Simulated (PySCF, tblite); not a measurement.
# C3H4N2: changes of charge, part 4 of 4

tblite 0.8.0 and PySCF 2.14.0. Atoms count from 0. The steps go on from the part before.

## (23) Geometry optimisation at PBE0-D3(BJ)/def2-SVP

This step treats C₃H₄N₂− (doublet), labelled `C[C]([NH-])C#N` (the label fixes atoms and charge, not where charge and spin sit).

What the job is given:

```
{"job": {"xc": "PBE0", "basis": "def2-SVP", "d3": "d3bj", "grid": 1, "kind": "geom"}, "charge": -1, "multiplicity": 2}
C     -1.151487     0.016659     0.133730
C      0.337342    -0.176242    -0.026762
N      0.800771    -1.454527     0.006441
C      1.116537     0.968177    -0.233351
N      1.780200     1.937185    -0.404639
H     -1.416295     0.775081     0.909828
H     -1.668640     0.329316    -0.809614
H     -1.570593    -0.965677     0.441007
H      1.816138    -1.405599    -0.135948
```

The program printed:

```text
step   0  E = -225.75541083  max force = 0.005671
step   1  E = -225.75247976  max force = 0.026219
step   2  E = -225.75481133  max force = 0.011939
step   3  E = -225.75549117  max force = 0.001399
step   4  E = -225.75550405  max force = 0.000482
step   5  E = -225.75551331  max force = 0.000668
step   6  E = -225.75551943  max force = 0.000259
optimisation converged
```

Wall time 27 s (1 thread of Intel Xeon Platinum 8375C at 2.90GHz, shared host).

Step by step: (the energy doesn't fall at every step)

| step | energy from step 0 (eV) | largest force component (eV/Å) |
| --- | --- | --- |
| 0 | 0.0000 | 0.2916 |
| 1 | 0.0798 | 1.3482 |
| 2 | 0.0163 | 0.6139 |
| 3 | -0.0022 | 0.0719 |
| 4 | -0.0025 | 0.0248 |
| 5 | -0.0028 | 0.0343 |
| 6 | -0.0030 | 0.0133 |

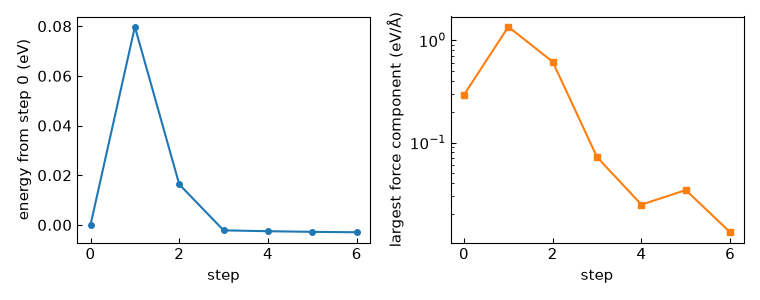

Energy and force, step by step.

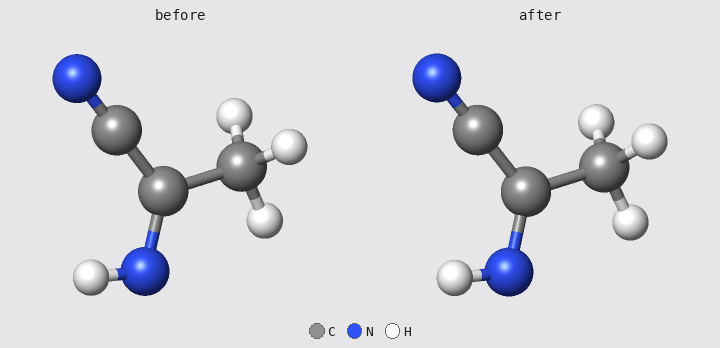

Before and after, at one scale.

Distances of close pairs at the start and the end, largest changes first:

```
 bond  before (Å)  after (Å)  change (Å)
C0–H6       1.120      1.109      -0.011
C0–H7       1.111      1.101      -0.010
C0–H5       1.117      1.107      -0.010
C1–N2       1.360      1.360      -0.000
C0–C1       1.510      1.510      -0.000
N2–H8       1.026      1.026      -0.000
C1–C3       1.400      1.400      +0.000
C3–N4       1.187      1.187      -0.000
```

The next job starts from the end point, and lists it.

```csv
at the end point,value
point group (found at 0.08 Å tolerance),C1
"rotational constants (GHz, main isotopes)","9.617, 4.094, 2.924"
⟨S²⟩,0.759
```

## (24) Harmonic vibrations (C₃H₄N₂− (doublet), C[C]([NH-])C#N): PBE0-D3(BJ)/def2-SVP

What the job is given:

```
{"job": {"xc": "PBE0", "basis": "def2-SVP", "d3": "d3bj", "grid": 2, "kind": "hessian"}, "charge": -1, "multiplicity": 2}
C     -1.151798     0.011589     0.130551
C      0.336301    -0.175573    -0.040664
N      0.798350    -1.454376    -0.058676
C      1.118567     0.976202    -0.185975
N      1.785678     1.950396    -0.306962
H     -1.420276     0.673925     0.976275
H     -1.657266     0.427241    -0.765015
H     -1.580220    -0.984133     0.324755
H      1.814440    -1.400946    -0.193661
```

The program printed:

```text
coarse grid: 7864 points
cycle   1  E = -225.6397739757  dE =  4.446e-01  |g| = 4.112e-01  |ddm| = 2.424e+00
cycle   2  E = -225.5315197588  dE =  1.083e-01  |g| = 6.628e-01  |ddm| = 1.461e+00
cycle   3  E = -225.7210060179  dE = -1.895e-01  |g| = 1.241e-01  |ddm| = 8.394e-01
cycle   4  E = -225.7279844998  dE = -6.978e-03  |g| = 4.713e-02  |ddm| = 1.594e-01
cycle   5  E = -225.7288422346  dE = -8.577e-04  |g| = 2.638e-02  |ddm| = 6.918e-02
cycle   6  E = -225.7292229437  dE = -3.807e-04  |g| = 4.968e-03  |ddm| = 4.054e-02
cycle   7  E = -225.7292473565  dE = -2.441e-05  |g| = 3.558e-03  |ddm| = 1.023e-02
cycle   8  E = -225.7292578606  dE = -1.050e-05  |g| = 7.937e-04  |ddm| = 7.067e-03
cycle   9  E = -225.7292587059  dE = -8.454e-07  |g| = 3.840e-04  |ddm| = 2.475e-03
final grid: 77096 points
cycle  10  E = -225.7555467289  dE = -1.446e-05  |g| = 3.881e-03  |ddm| = 2.445e-02
cycle  11  E = -225.7555444892  dE =  2.240e-06  |g| = 4.557e-03  |ddm| = 1.001e-02
cycle  12  E = -225.7555543113  dE = -9.822e-06  |g| = 7.610e-04  |ddm| = 5.988e-03
cycle  13  E = -225.7555546238  dE = -3.125e-07  |g| = 1.883e-04  |ddm| = 1.133e-03
cycle  14  E = -225.7555546457  dE = -2.184e-08  |g| = 7.700e-05  |ddm| = 2.847e-04
cycle  15  E = -225.7555546571  dE = -1.145e-08  |g| = 3.969e-05  |ddm| = 2.026e-04
cycle  16  E = -225.7555546605  dE = -3.406e-09  |g| = 4.145e-05  |ddm| = 1.256e-04
cycle  17  E = -225.7555546619  dE = -1.396e-09  |g| = 1.550e-05  |ddm| = 7.344e-05
cycle  18  E = -225.7555546622  dE = -2.281e-10  |g| = 4.876e-06  |ddm| = 3.197e-05
cycle  19  E = -225.7555546622  dE = -2.069e-11  |g| = 2.195e-06  |ddm| = 8.870e-06
converged SCF energy = -225.7555546622

mode    cm-1
  1    -138.4
  2     198.5
  3     283.9
  4     411.6
  5     478.0
  6     602.0
  7     646.6
  8     786.8
  9     981.5
 10    1008.9
 11    1138.0
 12    1326.8
 13    1373.1
 14    1427.2
 15    1438.7
 16    1478.5
 17    2188.4
 18    2970.7
 19    3023.7
 20    3127.8
 21    3446.7
ZPE 170.324  H(298)-E 187.374  G(298)-E 93.999 kJ/mol  S 313.18 J/(mol K)
```

Run time: 2.7 min. Hardware: 1 thread of Intel Xeon Platinum 8375C at 2.90GHz, shared host; peak memory 1.5 GiB.

Zero-point energy 170.32 kJ/mol (xTB gave 166.54). The log holds an imaginary mode, so this geometry is no minimum and the value is not that of one.

## (25) Single point (C₃H₄N₂): B3LYP-D3(BJ)/ma-def2-TZVP

Geometry: PBE0-D3(BJ)/def2-SVP, that of another charge or spin state.

Settings changed since step 24:

```diff
@@ -1,2 +1,2 @@
-{"job": {"xc": "PBE0", "basis": "def2-SVP", "d3": "d3bj", "grid": 2, "kind": "hessian"}, "charge": -1, "multiplicity": 2}
+{"job": {"kind": "sp", "xc": "B3LYP", "basis": "ma-def2-TZVP", "d3": "d3bj", "grid": 2}, "charge": 0, "multiplicity": 1}
 C     -1.151798     0.011589     0.130551
```

The program printed:

```text
coarse grid: 7864 points
cycle   1  E = -226.2212711045  dE =  4.305e-01  |g| = 5.358e-01  |ddm| = 2.478e+00
cycle   2  E = -225.9295184825  dE =  2.918e-01  |g| = 1.288e+00  |ddm| = 1.709e+00
cycle   3  E = -226.2839961338  dE = -3.545e-01  |g| = 1.464e-01  |ddm| = 1.038e+00
cycle   4  E = -226.2877405243  dE = -3.744e-03  |g| = 7.581e-02  |ddm| = 1.616e-01
cycle   5  E = -226.2884853029  dE = -7.448e-04  |g| = 4.977e-02  |ddm| = 8.733e-02
cycle   6  E = -226.2890764450  dE = -5.911e-04  |g| = 4.733e-03  |ddm| = 4.949e-02
cycle   7  E = -226.2890814553  dE = -5.010e-06  |g| = 1.113e-03  |ddm| = 5.219e-03
final grid: 77096 points
cycle   8  E = -226.2823564053  dE = -3.187e-05  |g| = 4.390e-03  |ddm| = 1.112e-01
cycle   9  E = -226.2823538959  dE =  2.509e-06  |g| = 5.506e-03  |ddm| = 1.014e-02
cycle  10  E = -226.2823602827  dE = -6.387e-06  |g| = 1.468e-03  |ddm| = 5.116e-03
cycle  11  E = -226.2823606979  dE = -4.153e-07  |g| = 5.089e-04  |ddm| = 1.112e-03
cycle  12  E = -226.2823607514  dE = -5.343e-08  |g| = 1.378e-04  |ddm| = 4.279e-04
cycle  13  E = -226.2823607542  dE = -2.838e-09  |g| = 8.956e-05  |ddm| = 2.049e-04
converged SCF energy = -226.2823607542
```

It took 7.5 s on 1 thread of Intel Xeon Platinum 8375C at 2.90GHz, shared host.

## (26) Single point (C₃H₄N₂− (doublet), C[C]([NH-])C#N): B3LYP-D3(BJ)/ma-def2-TZVP

Geometry: PBE0-D3(BJ)/def2-SVP.

Settings changed since step 25:

```diff
@@ -1,2 +1,2 @@
-{"job": {"kind": "sp", "xc": "B3LYP", "basis": "ma-def2-TZVP", "d3": "d3bj", "grid": 2}, "charge": 0, "multiplicity": 1}
+{"job": {"kind": "sp", "xc": "B3LYP", "basis": "ma-def2-TZVP", "d3": "d3bj", "grid": 2}, "charge": -1, "multiplicity": 2}
 C     -1.151798     0.011589     0.130551
```

The program printed:

```text
final grid: 77096 points
cycle   1  E = -226.0389076812  dE =  2.277e-01  |g| = 6.048e-01  |ddm| = 2.665e+03
cycle   2  E = -225.4931594105  dE =  5.457e-01  |g| = 1.290e+00  |ddm| = 2.665e+03
cycle   3  E = -226.2480415707  dE = -7.549e-01  |g| = 3.262e-01  |ddm| = 1.235e+00
cycle   4  E = -226.2852419216  dE = -3.720e-02  |g| = 2.078e-01  |ddm| = 7.758e-01
cycle   5  E = -226.3057024197  dE = -2.046e-02  |g| = 7.345e-02  |ddm| = 6.571e-01
cycle   6  E = -226.3080884200  dE = -2.386e-03  |g| = 2.694e-02  |ddm| = 2.331e-01
cycle   7  E = -226.3085154689  dE = -4.270e-04  |g| = 1.078e-02  |ddm| = 2.616e-01
cycle   8  E = -226.3085785071  dE = -6.304e-05  |g| = 3.145e-03  |ddm| = 5.447e-02
cycle   9  E = -226.3085862340  dE = -7.727e-06  |g| = 1.254e-03  |ddm| = 1.850e-02
cycle  10  E = -226.3085876057  dE = -1.372e-06  |g| = 6.251e-04  |ddm| = 4.285e-03
cycle  11  E = -226.3085879214  dE = -3.158e-07  |g| = 1.984e-04  |ddm| = 2.395e-03
cycle  12  E = -226.3085879624  dE = -4.092e-08  |g| = 5.349e-05  |ddm| = 1.767e-03
cycle  13  E = -226.3085879657  dE = -3.339e-09  |g| = 2.975e-05  |ddm| = 9.141e-04
converged SCF energy = -226.3085879657
```

Wall time 18 s (1 thread of Intel Xeon Platinum 8375C at 2.90GHz, shared host).

## (27) Single point (C₃H₄N₂− (doublet), C[C]([NH-])C#N): B3LYP-D3(BJ)/ma-def2-TZVP in N,N-dimethylformamide

Geometry: PBE0-D3(BJ)/def2-SVP.

Settings changed since step 26:

```diff
@@ -1,2 +1,2 @@
-{"job": {"kind": "sp", "xc": "B3LYP", "basis": "ma-def2-TZVP", "d3": "d3bj", "grid": 2}, "charge": -1, "multiplicity": 2}
+{"job": {"kind": "sp", "xc": "B3LYP", "basis": "ma-def2-TZVP", "d3": "d3bj", "grid": 2, "solvent": "N,N-dimethylformamide"}, "charge": -1, "multiplicity": 2}
 C     -1.151798     0.011589     0.130551
```

The program printed:

```text
final grid: 77096 points
cycle   1  E = -226.4008773296  dE = -2.134e-03  |g| = 4.496e-02  |ddm| = 1.703e+00
cycle   2  E = -226.3983287493  dE =  2.549e-03  |g| = 9.126e-02  |ddm| = 2.477e-01
cycle   3  E = -226.4017564202  dE = -3.428e-03  |g| = 9.502e-03  |ddm| = 1.174e-01
cycle   4  E = -226.4017981181  dE = -4.170e-05  |g| = 3.098e-03  |ddm| = 2.345e-02
cycle   5  E = -226.4018021979  dE = -4.080e-06  |g| = 1.751e-03  |ddm| = 1.289e-02
cycle   6  E = -226.4018041095  dE = -1.912e-06  |g| = 5.338e-04  |ddm| = 6.823e-03
cycle   7  E = -226.4018043263  dE = -2.168e-07  |g| = 2.223e-04  |ddm| = 2.493e-03
cycle   8  E = -226.4018043760  dE = -4.970e-08  |g| = 1.133e-04  |ddm| = 5.980e-04
cycle   9  E = -226.4018043892  dE = -1.322e-08  |g| = 2.538e-05  |ddm| = 3.731e-04
cycle  10  E = -226.4018043902  dE = -9.472e-10  |g| = 8.893e-06  |ddm| = 1.444e-04
converged SCF energy = -226.4018043902
```

It took 14 s on 1 thread of Intel Xeon Platinum 8375C at 2.90GHz, shared host.

## (28) Single point (C₃H₄N₂− (doublet), C[C]([NH-])C#N): B3LYP-D3(BJ)/ma-def2-TZVP in dimethylsulfoxide

Geometry: PBE0-D3(BJ)/def2-SVP.

Settings changed since step 27:

```diff
@@ -1,2 +1,2 @@
-{"job": {"kind": "sp", "xc": "B3LYP", "basis": "ma-def2-TZVP", "d3": "d3bj", "grid": 2, "solvent": "N,N-dimethylformamide"}, "charge": -1, "multiplicity": 2}
+{"job": {"kind": "sp", "xc": "B3LYP", "basis": "ma-def2-TZVP", "d3": "d3bj", "grid": 2, "solvent": "dimethylsulfoxide"}, "charge": -1, "multiplicity": 2}
 C     -1.151798     0.011589     0.130551
```

The program printed:

```text
final grid: 77096 points
cycle   1  E = -226.4014452731  dE = -2.167e-03  |g| = 4.526e-02  |ddm| = 1.708e+00
cycle   2  E = -226.3988660669  dE =  2.579e-03  |g| = 9.183e-02  |ddm| = 2.499e-01
cycle   3  E = -226.4023365282  dE = -3.470e-03  |g| = 9.542e-03  |ddm| = 1.182e-01
cycle   4  E = -226.4023785697  dE = -4.204e-05  |g| = 3.119e-03  |ddm| = 2.344e-02
cycle   5  E = -226.4023827135  dE = -4.144e-06  |g| = 1.767e-03  |ddm| = 1.298e-02
cycle   6  E = -226.4023846620  dE = -1.949e-06  |g| = 5.389e-04  |ddm| = 6.831e-03
cycle   7  E = -226.4023848831  dE = -2.212e-07  |g| = 2.242e-04  |ddm| = 2.484e-03
cycle   8  E = -226.4023849338  dE = -5.069e-08  |g| = 1.145e-04  |ddm| = 5.997e-04
cycle   9  E = -226.4023849473  dE = -1.351e-08  |g| = 2.564e-05  |ddm| = 3.775e-04
cycle  10  E = -226.4023849483  dE = -9.678e-10  |g| = 8.981e-06  |ddm| = 1.446e-04
converged SCF energy = -226.4023849483
```

Wall time 14 s (1 thread of Intel Xeon Platinum 8375C at 2.90GHz, shared host).

## (29) Changes of charge: B3LYP-D3(BJ)/ma-def2-TZVP

This step combines the energies above: geometries from PBE0-D3(BJ)/def2-SVP, zero-point and thermal terms from PBE0-D3(BJ)/def2-SVP.

What the job is given:

```
{"job": {"kind": "rx", "dirs": [1, -1], "geom": {"xc": "PBE0", "basis": "def2-SVP", "d3": "d3bj", "grid": 1}, "hess": 1, "level": {"xc": "B3LYP", "basis": "ma-def2-TZVP", "d3": "d3bj", "solvents": ["N,N-dimethylformamide", "dimethylsulfoxide"]}}, "charge": 0, "multiplicity": 1}
C     -1.172980    -0.011096     0.130686
C      0.298608    -0.232630    -0.015581
N      0.812865    -1.394418     0.041067
C      1.108274     0.960895    -0.227766
N      1.771729     1.895378    -0.398298
H     -1.380691     0.652536     0.984482
H     -1.580668     0.476077    -0.768778
H     -1.664271    -0.979775     0.284023
H      1.829163    -1.356799    -0.079187
```

Output (the driver's rows laid out field by field):

```text
ionisation and electron attachment, B3LYP-D3(BJ)/ma-def2-TZVP // PBE0-D3(BJ)/def2-SVP

row 1
  change                  oxidation
  charge                  1
  multiplicity            2
  vertical_ev             11.0441
  vertical_s2             0.761
  formula                 C3H4N2
  smiles                  CC(=[NH+])C#N
  kept                    yes
  pieces                  1
  point_group             Cs
  adiabatic_electronic_ev 10.3547
  adiabatic_ev            10.2601
  free_energy_ev          10.2318
  s2                      0.76
  bonds_moved             1 3 1.458 1.44; 1 2 1.272 1.259; 0 1 1.495 1.49
  spin_on                 2 N 0.963; 1 C -0.084
  charge_moved            2 N 0.38; 4 N 0.193; 8 H 0.125; 1 C 0.106
  vertical_back_ev        9.5263
  relaxation_parent_ev    0.8284
  relaxation_ion_ev       0.6894
  reorganisation_ev       1.5178
  solution                solvent N,N-dimethylformamide, absolute_potential_v 7.5441, solvation_parent_kj -29.39, solvation_ion_kj -288.72; solvent dimethylsulfoxide, absolute_potential_v 7.5283, solvation_parent_kj -29.67, solvation_ion_kj -290.52

row 2
  change                  reduction
  charge                  -1
  multiplicity            2
  vertical_ev             0.063
  vertical_s2             0.755
  formula                 C3H4N2
  smiles                  C[C]([NH-])C#N
  kept                    yes
  pieces                  1
  point_group             C1
  faults                  imaginary_mode
  adiabatic_electronic_ev 0.3521
  adiabatic_ev            0.4389
  free_energy_ev          0.4613
  s2                      0.757
  bonds_moved             1 2 1.272 1.36; 1 3 1.458 1.4; 3 4 1.159 1.187; 0 1 1.495 1.51
  spin_on                 2 N 0.455; 4 N 0.263; 1 C 0.262
  charge_moved            2 N -0.285; 4 N -0.269; 1 C -0.214
  vertical_back_ev        0.7137
  relaxation_parent_ev    0.3616
  relaxation_ion_ev       0.2891
  reorganisation_ev       0.6507
  solution                solvent N,N-dimethylformamide, absolute_potential_v 2.6932, solvation_parent_kj -29.39, solvation_ion_kj -244.74; solvent dimethylsulfoxide, absolute_potential_v 2.7062, solvation_parent_kj -29.67, solvation_ion_kj -246.26
```

It took 17 min on 1 thread of Intel Xeon Platinum 8375C at 2.90GHz, shared host.

Energy taken up on oxidation, or given off on reduction (eV; adiabatic with zero-point energy):

```
                    change         product  vertical  adiabatic  free energy  reorganisation  ⟨S²⟩
oxidation (multiplicity 2)   CC(=[NH+])C#N     11.04      10.26        10.23            1.52  0.76
reduction (multiplicity 2)  C[C]([NH-])C#N      0.06       0.44         0.46            0.65  0.76
```

On oxidation to multiplicity 2 charge changes most on N2 (+0.38 e), N4 (+0.19 e), H8 (+0.12 e); the spin sits on N2 (0.96), C1 (-0.08); the bond C1–C3 goes from 1.458 to 1.440 Å; the absolute potential is 7.54 V in N,N-dimethylformamide, 7.53 V in dimethylsulfoxide.

On reduction to multiplicity 2 charge changes most on N2 (-0.28 e), N4 (-0.27 e), C1 (-0.21 e); the spin sits on N2 (0.46), N4 (0.26), C1 (0.26); the bond C1–N2 goes from 1.272 to 1.360 Å; the absolute potential is 2.69 V in N,N-dimethylformamide, 2.71 V in dimethylsulfoxide.

The driver flags rows whose values are rough: an imaginary mode (reduction).

## (30) Results

The summary covers parts 1 to 4.

| quantity | value |
| --- | --- |
| strongest single infrared mode (GFN2-xTB) | 1696 cm⁻¹, 105 km/mol |
| zero-point energy (GFN2-xTB) | 41.3 kcal/mol |
| point group | Cs |
| rotational constants (main isotopes) | 9.87, 4.17, 2.99 GHz |
| ionisation energy (B3LYP-D3(BJ)/ma-def2-TZVP) | vertical 11.04 eV, adiabatic 10.26 eV |
| electron affinity (B3LYP-D3(BJ)/ma-def2-TZVP) | vertical 0.06 eV, adiabatic 0.44 eV |

No mode is imaginary among the 21: a minimum at this level. The strongest single mode, at 1696 cm⁻¹, moves mainly C1 and N2. Unscaled tight-binding wavenumbers are off by several per cent, some by more. Its intensities can rank the bands wrongly. The optimisation took 3 steps and gained 0.050 eV; among the close pairs (by a distance rule), C1–C3 changed most, from 1.438 to 1.458 Å (PBE0/def2-SVP). At B3LYP-D3(BJ)/ma-def2-TZVP, relaxation with the zero-point term after oxidation moves the energy taken up from 11.04 eV (vertical) to 10.26 eV (adiabatic, with zero-point energy). At B3LYP-D3(BJ)/ma-def2-TZVP, relaxation with the zero-point term after reduction moves the energy given off from 0.06 eV (vertical) to 0.44 eV (adiabatic, with zero-point energy). The driver flags rows whose values are rough: an imaginary mode (reduction).
